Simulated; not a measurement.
# Simulated STM of Fe monolayer on Ta(100), started ferromagnetic, part 2 of 3

Wanted: filled- and empty-state images of Fe monolayer on Ta(100), started ferromagnetic.

Plane-wave DFT, PBE, built-in PAW (the session's first sound run).

So far: The starting structure; Relaxation.

### 2. Relaxation (continued)

Site moment by atom:

| atom | site moment (μB) |
| --- | --- |
| Ta1 | 0.01 |
| Ta2 | 0.01 |
| Ta3 | -0.01 |
| Ta4 | -0.01 |
| Ta5 | 0.01 |
| Ta6 | 0.01 |
| Ta7 | 0.08 |
| Ta8 | 0.08 |
| Ta9 | -0.23 |
| Ta10 | -0.23 |
| Fe11 | 2.14 |
| Fe12 | 2.14 |

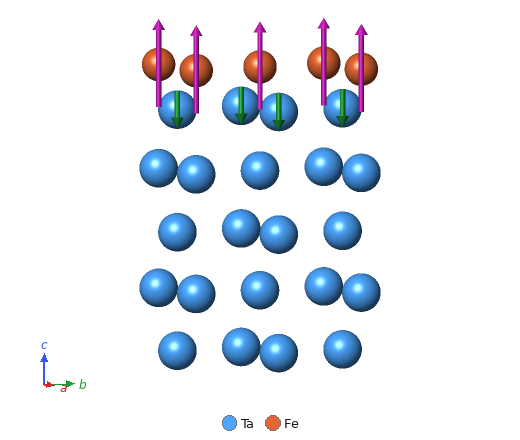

Site moment as arrows, the longest 2.14 μB. Up and down stand for the sign. Arrows give size and sign along the axis of quantisation, drawn up and down the page. Each arrow also spans its atom, so small moments look longer than they are. The two directions have two colours. Some periodic images of atoms are drawn too.

The relaxation took 5 steps and lowered the energy by 0.33 eV; the largest force on the free atoms ends at 0.0016 eV/Å.

The work function of the upper face is 4.22 eV.

### 3. Band densities for the images

This step: plane-wave DFT, PBE, built-in PAW; Tersoff-Hamann images.

In the Tersoff-Hamann model the current follows the density of the states between the Fermi level and the bias, at the tip's place. That density is a faint tail, so the mesh is dense, empty bands are added and converged tightly, and narrow windows give the spectrum.

File input.yaml:

```yaml
crystal:
  lattice:
    - [4.6810468915, 0.0, 0.0]
    - [0.0, 4.6810468915, 0.0]
    - [0.0, 0.0, 25.0530352941]
  atoms:
    - { symbol: Ta, position: [0.0, 0.5, 0.3392802469] }
    - { symbol: Ta, position: [0.5, 0.0, 0.3392802469] }
    - { symbol: Ta, position: [0.0, 0.0, 0.4053401067] }
    - { symbol: Ta, position: [0.5, 0.5, 0.4053401067] }
    - { symbol: Ta, position: [0.0, 0.5, 0.4701189635] }
    - { symbol: Ta, position: [0.5, 0.0, 0.4701189635] }
    - { symbol: Ta, position: [0.0, 0.0, 0.5374168395] }
    - { symbol: Ta, position: [0.5, 0.5, 0.5374168395] }
    - { symbol: Ta, position: [0.0, 0.5, 0.6054706686] }
    - { symbol: Ta, position: [0.5, 0.0, 0.6054706686] }
    - { symbol: Fe, position: [0.0, 0.0, 0.6518866853], spin: 3.0 }
    - { symbol: Fe, position: [0.5, 0.5, 0.6518866853], spin: 3.0 }
magnetization:
  spin_polarized: true
kpoints:
  mp_grid: { grid: [14, 14, 1] }
hamiltonian:
  xc: pbe
scf:
  occupations: { method: fermi_dirac, width: 0.05 }
  convergence: { dr2_threshold: 1.0e-09 }
  n_extra_bands: 25
efield:
  axis: 3
  dipole_correction: true
  ramp_position: 0.97
  ramp_width: 0.06
output:
  band_densities:
    - { e_range: [-0.1, 0] }
    - { e_range: [-0.5, 0] }
    - { e_range: [-1.0, 0] }
    - { e_range: [0, 0.1] }
    - { e_range: [0, 0.5] }
    - { e_range: [0, 1.0] }
    - { e_range: [-2.0, -1.8] }
    - { e_range: [-1.8, -1.6] }
    - { e_range: [-1.6, -1.4] }
    - { e_range: [-1.4, -1.2] }
    - { e_range: [-1.2, -1.0] }
    - { e_range: [-1.0, -0.8] }
    - { e_range: [-0.8, -0.6] }
    - { e_range: [-0.6, -0.4] }
    - { e_range: [-0.4, -0.2] }
    - { e_range: [-0.2, 0.0] }
    - { e_range: [0.0, 0.2] }
    - { e_range: [0.2, 0.4] }
    - { e_range: [0.4, 0.6] }
    - { e_range: [0.6, 0.8] }
    - { e_range: [0.8, 1.0] }
    - { e_range: [1.0, 1.2] }
    - { e_range: [1.2, 1.4] }
    - { e_range: [1.4, 1.6] }
    - { e_range: [1.6, 1.8] }
    - { e_range: [1.8, 2.0] }
  band_residual_tolerance: 0.0001
  dos: { projected: true, e_range: [-5, 4] }
  write_potential: true
  write_density: true
  volumetric_format: npy
```

Started as:

```bash
$ dft run input.yaml --threads 4 --pin off --max-ram 6144MiB --backend cpu --events-out ev --progress --plain --runs-dir out
```

Numbers of over 12 decimals in the logs are rounded to 6 here.

The program printed:

```text
[...]
Crystal: 12 atoms, lattice volume = 548.967 Å³
Basis set: ecut = 420 eV, 10723 PW (Γ)
Bands: 106, of which v1, the nominal top of the filled ones, is band 81 counted from 1 (80 counted from 0)
Symmetry: 16 space group operations
k-points: 36 of 196
[...]
Starting moments: Σ|m| = 6 μB on 2 of 12 sites
[...]
SCF iter   1: F=—  HF=-108284.791191 eV  |F-HF|=—  |Δ(HF+E_count)|=         —  Δρ=2.41e-2 (↑2.41e-2 ↓2.22e-2)  dr2=1.23e2  dr2_m=2.08e-1  M=4.926 μB ∫|m|=6.219 μB  β_m=1.00  ethr=3.10e-3  p=0.000 e·Å  D=1.30e-6 V/Å  ΔV_dip=-0.00 eV  dr2_dipole=5.53e0  V_vac-E_F(+/−)=7.35/7.35 eV  ⟨swp⟩=9.0  Hψ=36034  notcnv=0  defer=93
[...]
SCF iter  17: F=-108276.642361 eV  HF=-108276.642361 eV  |F-HF|=4.51e-10  |Δ(HF+E_count)|=  5.82e-10  Δρ=2.43e-7 (↑7.03e-8 ↓2.43e-7)  dr2=5.15e-10  dr2_m=8.72e-11  M=3.924 μB ∫|m|=5.921 μB  ethr=1.00e-12  p=-0.026 e·Å  D=-8.61e-3 V/Å  ΔV_dip=0.22 eV  dr2_dipole=7.40e-11  V_vac-E_F(+/−)=4.21/4.00 eV  ⟨swp⟩=19.9  Hψ=38161  notcnv=0
SCF 1 converged in 17 iterations: F = -108276.642361 eV  dr2 = 5.15e-10
[...]
solved again in the potential of the output density, not every published eigenvalue holds within its bar: in spin ↑, 289 eigenvalues moved, the lowest at band 0; the one that moved furthest (k=0, band 1), published at -83.521 eV, moved by 0.00015 eV, against a bar of 0.00013 eV; in spin ↓, 288 eigenvalues moved, the lowest at band 0; the one that moved furthest (k=0, band 1), published at -81.067 eV, moved by 0.00014 [...]
[...]
NSCF: frozen V_eff on 10 k-points
efield: sawtooth ramp at fractional position 0.9700 (kept from the solve that this one continues, or follows in the run), width 0.0600; the density the first Hamiltonian is built on has a dipole p = -0.026 e·Å; the dipole correction subtracts the counter field D = -8.61e-3 V/Å, which shifts the + side's vacuum level by +0.22 eV against the − side's; the planar-averaged density in the ramp window peaks in size at 7.7e-6 e/Å³
SCF converged after 17 iterations
Magnetization: 3.9235 μB (82.9618 up, 79.0382 down)
Absolute magnetization: 5.9259 μB (∫|ρ↑−ρ↓|, with the PAW one-centre terms)
[...]
Per-site moments (μB) at R_I (Å): [(0.010587, 1.182449), (0.010587, 1.182449), (-0.010597, 1.174856), (-0.010597, 1.174856), (0.0050632, 1.174856), (0.0050632, 1.174856), (0.083587, 1.182975), (0.083587, 1.182975), (-0.222741, 1.078062), (-0.222741, 1.078062), (2.170945, 1.078062), (2.170945, 1.078062)]
Free energy (F): -108276.642361 eV
[...]
Internal energy: -108276.517799 eV  (E = F + TS)
E sigma→0 (E₀):  -108276.580080 eV
Entropy (-TS):   -0.124561 eV (-10.380 meV/atom)
Fermi energy:    4.543813 eV
Dipole field:    D = -0.008620 V/Å  (p = -0.026153 e·Å, saw-weighted, corrected)
Work function:   Φ+ = 4.2137 eV   Φ− = 3.9978 eV
[...]
--- Band table (eV; the first three rows and the last of 72) ---
  k-point 0 ↑: bands = [... 77 lower, 3.8492, 4.4171, 4.4171, 4.4415, 5.0131, 5.0131, 5.0472, 5.0472, ... 21 higher]
  k-point 1 ↑: bands = [... 77 lower, 3.8099, 4.3021, 4.3980, 4.4209, 4.9216, 4.9342, 5.0274, 5.0506, ... 21 higher]
  k-point 2 ↑: bands = [... 77 lower, 3.7096, 4.0164, 4.3233, 4.3311, 4.7079, 4.7664, 4.9732, 5.0441, ... 21 higher]
  k-point 35 ↓: bands = [... 77 lower, 4.6787, 4.7412, 4.7412, 4.8371, 4.8371, 5.0502, 5.0502, 5.5395, ... 21 higher]
--- Band densities, each state counted as filled ---
  window                                       electrons  max residual (eV)  cut levels
  e_range: [-0.1, 0]                 0.632653 + 0.744898             2.8e-6           0
  e_range: [-0.5, 0]                 3.117347 + 3.204082             2.8e-6           0
  e_range: [-1, 0]                   7.367347 + 8.096939             2.8e-6           0
  e_range: [0, 0.1]                  0.693878 + 0.948980             3.3e-6           0
  e_range: [0, 0.5]                  3.908163 + 4.938776             2.3e-5           0
  e_range: [0, 1]                    7.035714 + 8.795918             4.9e-5           0
  e_range: [-2, -1.8]                1.918367 + 1.219388             2.4e-6           0
  e_range: [-1.8, -1.6]              1.040816 + 2.372449             2.3e-6           0
  e_range: [-1.6, -1.4]              1.397959 + 1.969388             2.1e-6           0
  e_range: [-1.4, -1.2]              1.806122 + 2.015306             2.2e-6           0
  e_range: [-1.2, -1]                1.566327 + 2.000000             2.6e-6           0
  e_range: [-1, -0.8]                1.877551 + 1.673469             2.5e-6           0
  e_range: [-0.8, -0.6]              1.678571 + 2.423469             2.5e-6           0
  e_range: [-0.6, -0.4]              1.408163 + 1.387755             2.6e-6           0
  e_range: [-0.4, -0.2]              1.224490 + 1.285714             2.6e-6           0
  e_range: [-0.2, 0]                 1.178571 + 1.326531             2.8e-6           0
  e_range: [0, 0.2]                  1.500000 + 2.030612             7.1e-6           0
  e_range: [0.2, 0.4]                1.561224 + 2.117347             1.0e-5           0
  e_range: [0.4, 0.6]                1.428571 + 1.709184             4.9e-5           0
  e_range: [0.6, 0.8]                1.153061 + 1.448980             4.0e-5           0
  e_range: [0.8, 1]                  1.392857 + 1.489796             3.2e-5           0
  e_range: [1, 1.2]                  1.056122 + 1.183673             3.3e-5           0
  e_range: [1.2, 1.4]                0.540816 + 0.704082             2.5e-5           0
  e_range: [1.4, 1.6]                0.500000 + 0.418367             2.3e-5           0
  e_range: [1.6, 1.8]                0.780612 + 1.331633             4.9e-5           0
  e_range: [1.8, 2]                  1.500000 + 2.127551             3.4e-5           0
```

It took 4.1 min on 4 threads of Intel Xeon Platinum 8259CL at 2.50GHz (Skylake/Cascade Lake), shared host; peak memory 4.4 GiB; 16 min of CPU time.

The column dr2 measures how far the density is from self-consistency, as an energy; F and HF (Harris–Foulkes) agree once it is small.

This step gave:

```
energy at zero smearing        : -108276.5801 eV
total moment                   : 3.924 μB
work function, upper face      : 4.214 eV
work function, lower face      : 3.998 eV
dipole along the normal        : -0.02615 e·Å
decay constant at -0.1 V       : 1.131 Å⁻¹
decay constant at -0.5 V       : 1.121 Å⁻¹
decay constant at -1 V         : 1.120 Å⁻¹
decay constant at +0.1 V       : 1.155 Å⁻¹
decay constant at +0.5 V       : 1.078 Å⁻¹
decay constant at +1 V         : 1.042 Å⁻¹
step between the vacuum levels : 0.2160 eV
```

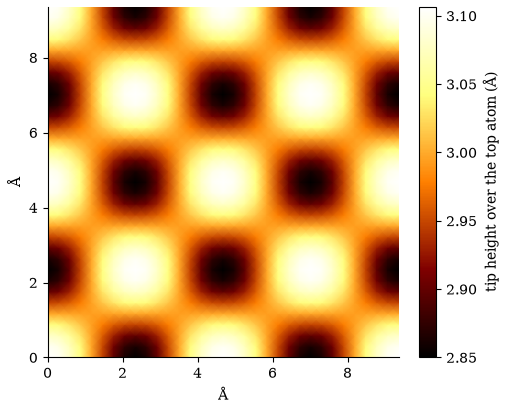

Tip height over the top atom over a1 and a2. Constant current at the density 7.834e-04 e/Å^3, sample bias +1 V, tip polarisation 0.4 along the up spin. The cell is repeated, with its origin at the lower left corner.

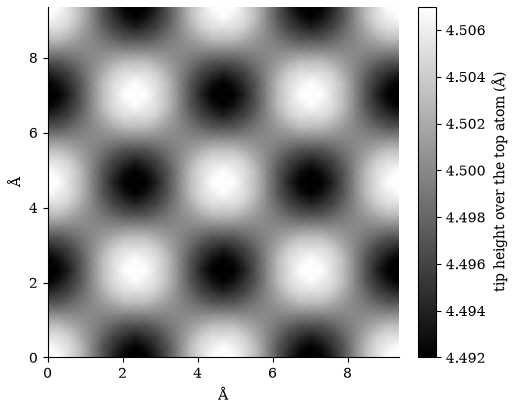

Tip height over the top atom over a1 and a2. Constant current at the density 7.078e-06 e/Å^3, sample bias -0.5 V. The cell is repeated, with its origin at the lower left corner.

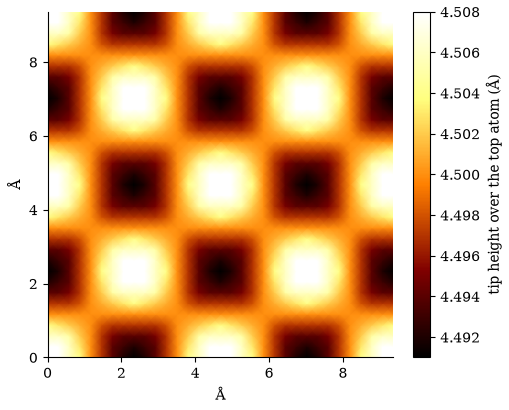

Tip height over the top atom over a1 and a2. Constant current at the density 1.549e-05 e/Å^3, sample bias -1 V. The cell is repeated, with its origin at the lower left corner.

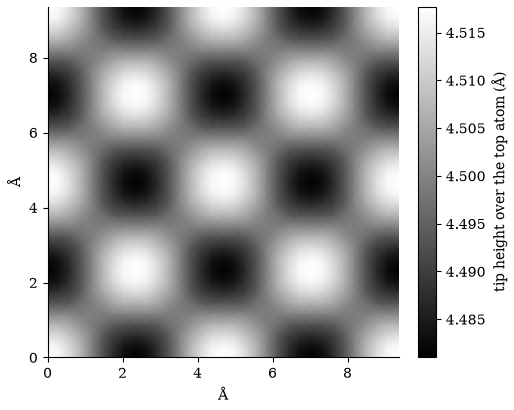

Tip height over the top atom over a1 and a2. Constant current at the density 1.901e-05 e/Å^3, sample bias -1 V, tip polarisation 0.4 along the up spin. The cell is repeated, with its origin at the lower left corner.

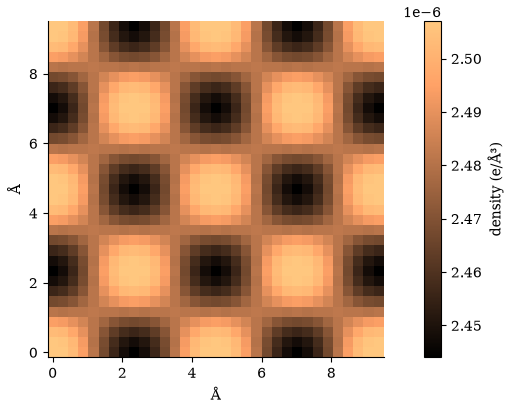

Density over a1 and a2. Constant height 4.5 Å over the top atom, sample bias -0.1 V. The cell is repeated, with its origin at the lower left corner.

Table of local density of states 4 A over the top atom by energy, zero at the Fermi level; values in e/(Å³ eV):

| energy (eV) | mean over the cell | over the first top atom | over the second top atom | over Fe (atom 11) | over Ta (atom 9) |
| --- | --- | --- | --- | --- | --- |
| -1.90 | 3.6e-6 | 4.1e-6 | 4.1e-6 | 4.1e-6 | 3.3e-6 |
| -1.70 | 2.0e-6 | 1.6e-6 | 1.6e-6 | 1.6e-6 | 2.3e-6 |
| -1.50 | 2.2e-6 | 1.4e-6 | 1.4e-6 | 1.4e-6 | 3.0e-6 |
| -1.30 | 1.8e-6 | 1.3e-6 | 1.3e-6 | 1.3e-6 | 2.3e-6 |
| -1.10 | 1.4e-5 | 1.4e-5 | 1.4e-5 | 1.4e-5 | 1.4e-5 |
| -0.90 | 4.0e-5 | 4.3e-5 | 4.3e-5 | 4.3e-5 | 3.8e-5 |
| -0.70 | 5.4e-5 | 5.5e-5 | 5.5e-5 | 5.5e-5 | 5.4e-5 |
| -0.50 | 5.7e-5 | 6.0e-5 | 6.0e-5 | 6.0e-5 | 5.5e-5 |
| -0.30 | 3.7e-5 | 4.0e-5 | 4.0e-5 | 4.0e-5 | 3.6e-5 |
| -0.10 | 5.1e-5 | 5.2e-5 | 5.2e-5 | 5.2e-5 | 5.1e-5 |
| -0.05 | 7.8e-5 | 8.0e-5 | 8.0e-5 | 8.0e-5 | 7.6e-5 |
| 0.05 | 9.8e-5 | 1.1e-4 | 1.1e-4 | 1.1e-4 | 9.1e-5 |
| 0.10 | 8.1e-5 | 8.5e-5 | 8.5e-5 | 8.5e-5 | 7.6e-5 |
| 0.30 | 6.5e-5 | 6.8e-5 | 6.8e-5 | 6.8e-5 | 6.0e-5 |
| 0.50 | 1.2e-4 | 1.3e-4 | 1.3e-4 | 1.3e-4 | 1.1e-4 |
| 0.70 | 1.6e-4 | 1.8e-4 | 1.8e-4 | 1.8e-4 | 1.5e-4 |
| 0.90 | 1.4e-4 | 1.6e-4 | 1.6e-4 | 1.6e-4 | 1.2e-4 |
| 1.10 | 9.8e-5 | 1.1e-4 | 1.1e-4 | 1.1e-4 | 8.9e-5 |
| 1.30 | 4.4e-5 | 4.8e-5 | 4.8e-5 | 4.8e-5 | 4.0e-5 |
| 1.50 | 3.6e-5 | 4.2e-5 | 4.2e-5 | 4.2e-5 | 3.0e-5 |
| 1.70 | 4.6e-5 | 7.5e-5 | 7.5e-5 | 7.5e-5 | 1.7e-5 |
| 1.90 | 5.7e-5 | 6.7e-5 | 6.7e-5 | 6.7e-5 | 4.9e-5 |

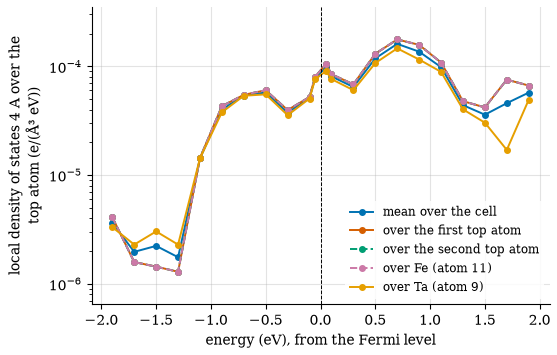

Local density of states 4 A over the top atom, plotted against energy.

Table of spin polarisation of the vacuum states at 4 A by energy, zero at the Fermi level:

| energy (eV) | mean over the cell | over the first top atom | over the second top atom | over Fe (atom 11) | over Ta (atom 9) |
| --- | --- | --- | --- | --- | --- |
| -1.90 | 0.344 | 0.555 | 0.555 | 0.555 | 0.148 |
| -1.70 | -0.758 | -0.638 | -0.638 | -0.638 | -0.828 |
| -1.50 | -0.726 | -0.584 | -0.584 | -0.584 | -0.832 |
| -1.30 | -0.410 | 0.0865 | 0.0865 | 0.0865 | -0.703 |
| -1.10 | 0.736 | 0.866 | 0.866 | 0.866 | 0.610 |
| -0.90 | 0.881 | 0.903 | 0.903 | 0.903 | 0.854 |
| -0.70 | 0.442 | 0.557 | 0.557 | 0.557 | 0.331 |
| -0.50 | 0.629 | 0.716 | 0.716 | 0.716 | 0.542 |
| -0.30 | 0.449 | 0.565 | 0.565 | 0.565 | 0.335 |
| -0.10 | 0.375 | 0.488 | 0.488 | 0.488 | 0.274 |
| -0.05 | 0.536 | 0.664 | 0.664 | 0.664 | 0.421 |
| 0.05 | 0.610 | 0.690 | 0.690 | 0.690 | 0.548 |
| 0.10 | 0.612 | 0.723 | 0.723 | 0.723 | 0.531 |
| 0.30 | -0.0196 | 0.0838 | 0.0838 | 0.0838 | -0.115 |
| 0.50 | -0.573 | -0.476 | -0.476 | -0.476 | -0.680 |
| 0.70 | -0.758 | -0.702 | -0.702 | -0.702 | -0.824 |
| 0.90 | -0.589 | -0.575 | -0.575 | -0.575 | -0.637 |
| 1.10 | -0.706 | -0.766 | -0.766 | -0.766 | -0.649 |
| 1.30 | -0.504 | -0.619 | -0.619 | -0.619 | -0.372 |
| 1.50 | -0.434 | -0.485 | -0.485 | -0.485 | -0.350 |
| 1.70 | -0.505 | -0.648 | -0.648 | -0.648 | 0.161 |
| 1.90 | 0.110 | -0.112 | -0.112 | -0.112 | 0.417 |

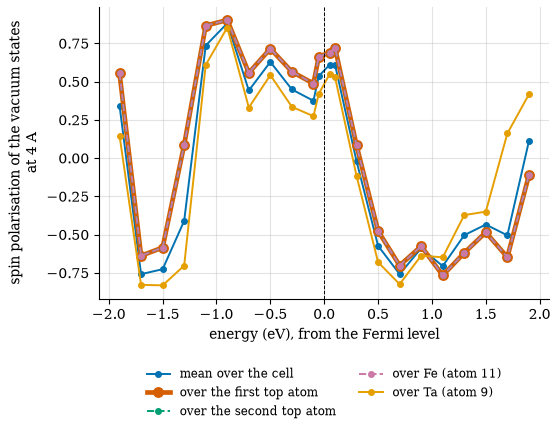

Spin polarisation of the vacuum states at 4 A against energy.

States from 0 to 1 eV. Table of planar mean of the window's density by height over the top atom:

| height over the top atom (Å) | planar mean of the window's density (e/Å³) |
| --- | --- |
| 1.50 | 0.0158 |
| 1.75 | 0.0101 |
| 2.00 | 0.00632 |
| 2.25 | 0.00390 |
| 2.50 | 0.00239 |
| 2.75 | 0.00145 |
| 3.00 | 8.8e-4 |
| 3.25 | 5.3e-4 |
| 3.50 | 3.2e-4 |
| 3.75 | 1.9e-4 |
| 4.00 | 1.1e-4 |
| 4.25 | 6.6e-5 |
| 4.50 | 3.9e-5 |
| 4.75 | 2.3e-5 |
| 5.00 | 1.4e-5 |
| 5.25 | 8.0e-6 |
| 5.50 | 4.7e-6 |
| 5.75 | 2.8e-6 |
| 6.00 | 1.6e-6 |
| 6.25 | 9.7e-7 |
| 6.50 | 5.7e-7 |
| 6.75 | 3.4e-7 |
| 7.00 | 2.0e-7 |

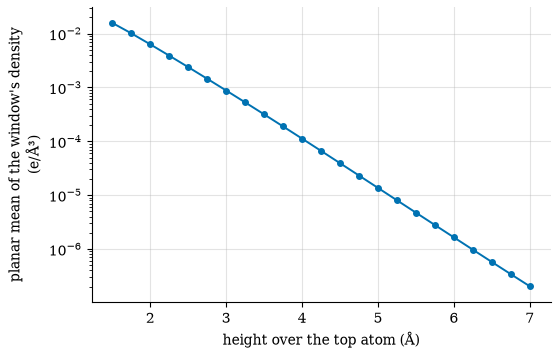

Planar mean of the window's density, plotted against height over the top atom.

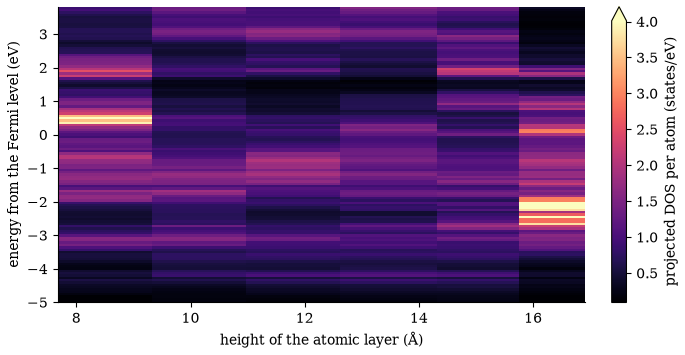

Projected DOS per atom over height of the atomic layer and energy from the Fermi level. Layers: Ta2 Ta2 Ta2 Ta2 Ta2 Fe2 from below.

Site moment by atom:

| atom | site moment (μB) |
| --- | --- |
| Ta1 | 0.01 |
| Ta2 | 0.01 |
| Ta3 | -0.01 |
| Ta4 | -0.01 |
| Ta5 | 0.01 |
| Ta6 | 0.01 |
| Ta7 | 0.08 |
| Ta8 | 0.08 |
| Ta9 | -0.22 |
| Ta10 | -0.22 |
| Fe11 | 2.17 |
| Fe12 | 2.17 |

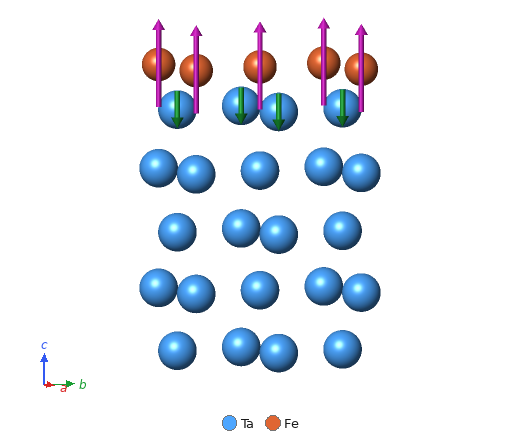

Site moment as arrows, the longest 2.17 μB. Up and down stand for the sign. Arrows give size and sign along the axis of quantisation, drawn up and down the page. Each arrow also spans its atom, so small moments look longer than they are. The two directions have two colours. Some periodic images of atoms are drawn too.

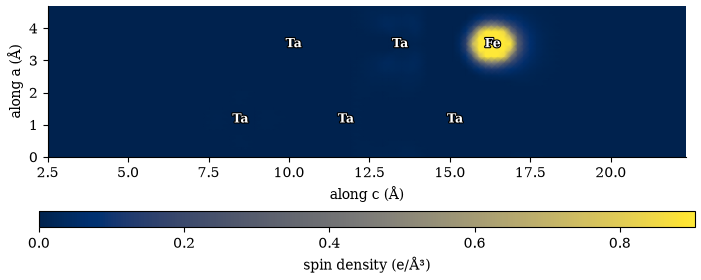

Spin density in the ca plane at fractional y = 0.000, with atoms of Ta and Fe within 0.2 Å of it. The map starts off the cell's origin, so that atoms lie inside it. The far vacuum is left out of the map.

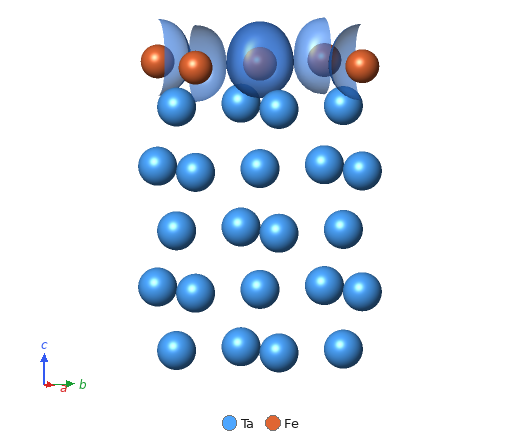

Surface of spin density = 0.073 e/Å³, which holds about 70 % of the integral of its size.

(Continued in part 3 of 3.)

[Logs are printed without paths, hosts, clocks, repeated set-up lines and the standing remarks that a program may print on its own settings, such as how far it seeks lower states.]

[Hosts, paths, dates, database ids (printed as entryN), source tags and the programs' standing remarks are cut or masked in the printed files.]
